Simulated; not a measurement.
# C$_{2}$H$_{3}$SSi (charge −1): what the fields show

Input

```
crystal:
  periodic: [false, false, false]
  atoms:
    - {symbol: C, position_ang: [0.049572, -0.221469, 0.075172]}
    - {symbol: Si, position_ang: [-1.375118, 0.976652, 0.353496]}
    - {symbol: C, position_ang: [1.161766, -0.852060, 0.238205]}
    - {symbol: S, position_ang: [0.066225, -2.060145, -0.530883]}
    - {symbol: H, position_ang: [-1.808757, 1.051158, -1.107863]}
    - {symbol: H, position_ang: [-0.486301, 2.228342, 0.339843]}
    - {symbol: H, position_ang: [2.165492, -0.854966, 0.623803]}
basis:
  gaussian: {orbitals: "def2-TZVPPD.json"}
total_charge: -1
hamiltonian: {xc: pbe0, dispersion: d4}
output: {orbitals: {seedname: orbitals}}
```

Command:

```sh
dft run in.yaml --threads 2 --pin off --events-out ev --progress --plain --max-ram 4352MiB
```

Geometry: PBE0-D4/def2-TZVPD.

The calculation used an electronic-structure code, RKS PBE0-D4/def2-TZVPPD.

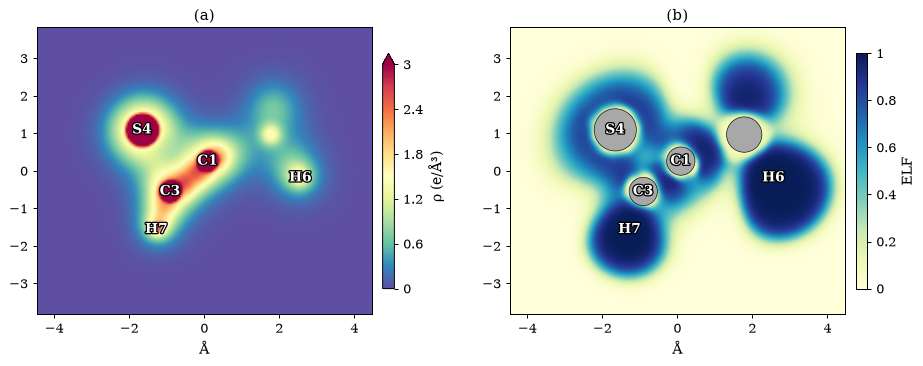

Figure 1. (a) electron density; (b) electron localisation function on the plane of atoms S4, C3 and H7. Grey discs cover the atomic cores in the ELF map.

### Describe what can be read from this map.

- The plane passes through C, S and H nuclei.
- C–C (1.29 Å): ρ is about 2.5 e/Å³ halfway; the ELF peaks at about 0.90 between the atoms: a multiple bond.
- C–S (1.80 Å): ρ at the midpoint is about 1.1 e/Å³; the ELF peaks at about 0.75 between the atoms, as expected for a shared electron pair.
- C–H (1.08 Å): ρ is about 2.1 e/Å³ halfway; the ELF climbs to about 1 towards the hydrogen, as it does in any bond to H; a covalent bond by its length.
- C–S (1.94 Å): the density is about 0.9 e/Å³ at the midpoint; the ELF peaks at about 0.65 between the atoms.
- The ELF also peaks beside S4, away from the bonds: lone-pair regions.

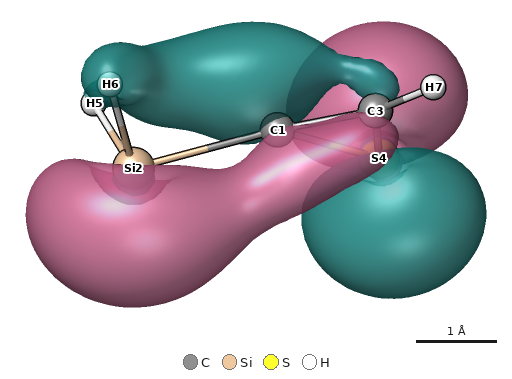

Figure 2. The HOMO−1 at ±0.1 Å⁻³ᐟ² (teal and pink are the two phases), seen from one side.

### What is the character of this orbital?

By Hirshfeld shares it lies mainly on S4 (about 50 %), Si2 (about 30 %) and C1 (about 15 %). Its energy is −1.43 eV.

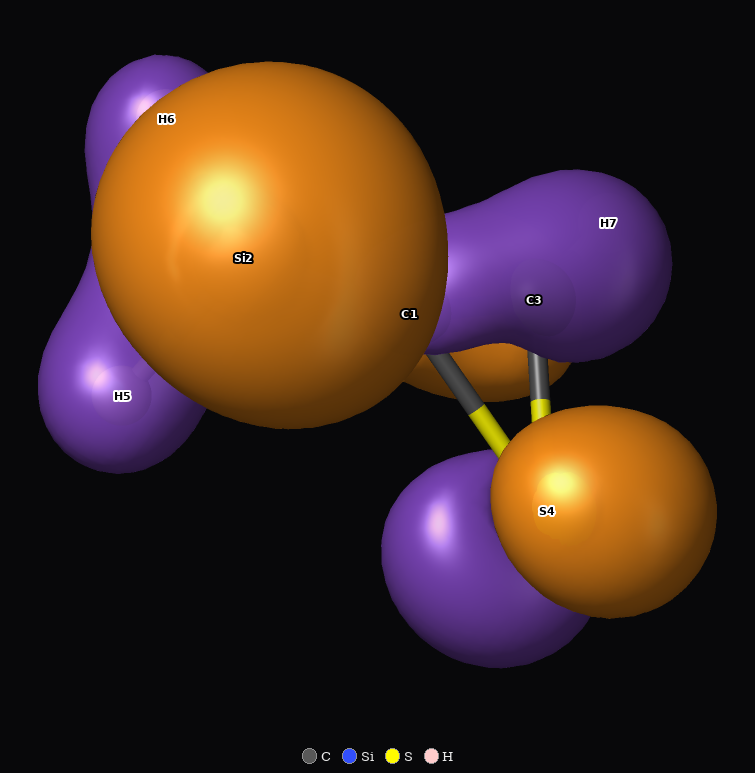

Figure 3. The HOMO at ±0.1 Å⁻³ᐟ² (orange and purple are the two phases), seen at a tilt.

### What is the character of this orbital?

It lies mainly on Si2 (about 45 %), S4 (about 20 %), C3 (about 15 %) and C1 (about 5 %). Its energy is −0.55 eV.

Timing: the PBE0-D4/def2-TZVPPD run behind this (7 atoms in its input) took 3.7 s on 2 threads of Intel Xeon 6975P-C. The host was shared, so the time is rough. The program was a development build.
